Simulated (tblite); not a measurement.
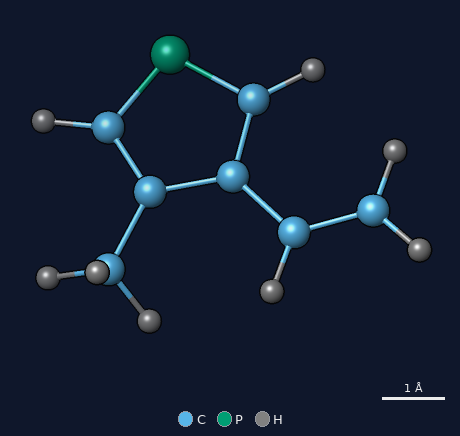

Starting structure of C$_{7}$H$_{8}$P (charge −1). The picture is a ball-and-stick view, seen at a tilt.

These are results of tblite 0.8.0, GFN2-xTB geometry optimisation, gas phase, not measurements.

```xyz
16

C     2.6528    0.0466    0.1987
C     1.4205   -0.4748    0.2334
C     0.2517    0.3441   -0.0657
C     0.3490    1.6826   -0.4203
P    -1.1569    2.2729   -0.6819
C    -1.9422    0.9261   -0.3971
C    -1.0612   -0.0753   -0.0631
C    -1.4982   -1.4623    0.2773
H     2.8222    1.0907   -0.0620
H     3.5331   -0.5262    0.4264
H     1.2436   -1.5151    0.5009
H     1.2292    2.2968   -0.5056
H    -3.0233    0.9073   -0.4643
H    -1.5151   -1.6725    1.3433
H    -0.7881   -2.1572   -0.2124
H    -2.5247   -1.6747   -0.1191
```

**Predict the outcome.**

The largest move after the best rigid fit is that of H14, 0.36 Å. By element the largest moves are H 0.36 Å, P 0.22 Å, C 0.11 Å. Some distances before and after: P5–C6 1.585 → 1.754 Å, C4–P5 1.638 → 1.730 Å, C3–C7 1.378 → 1.422 Å, C8–H16 1.121 → 1.091 Å. Bond angles that change, for instance: C4–P5–C6 96.9° → 89.3°, C1–C2–C3 120.9° → 127.5°, C7–C6–H13 129.9° → 124.4°. After 57 geometry steps the energy has fallen by 23.2 kcal/mol. The run took 0.28 s on 1 thread of Arm Neoverse V2, with other jobs on the host.

The structure at the end:

```xyz
16

C     2.6867   -0.0141    0.2489
C     1.3996   -0.3817    0.2518
C     0.2606    0.4243   -0.0746
C     0.2986    1.7743   -0.4316
P    -1.2556    2.4499   -0.7782
C    -1.9850    0.8917   -0.4394
C    -1.0728   -0.0692   -0.0828
C    -1.4581   -1.4812    0.2531
H     2.9995    0.9827   -0.0134
H     3.4766   -0.7037    0.5108
H     1.1757   -1.4099    0.5269
H     1.2026    2.3627   -0.4902
H    -3.0521    0.7238   -0.5128
H    -1.1677   -1.7399    1.2752
H    -0.9781   -2.1957   -0.4214
H    -2.5381   -1.6049    0.1661
```

The end point in the same view:

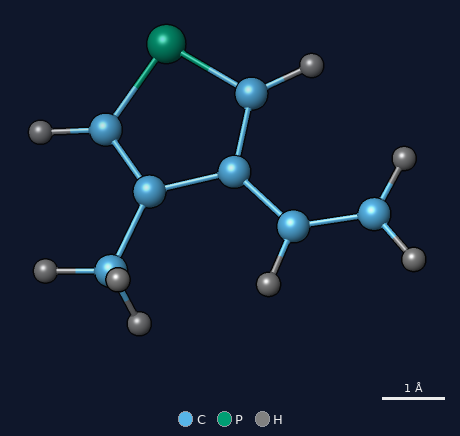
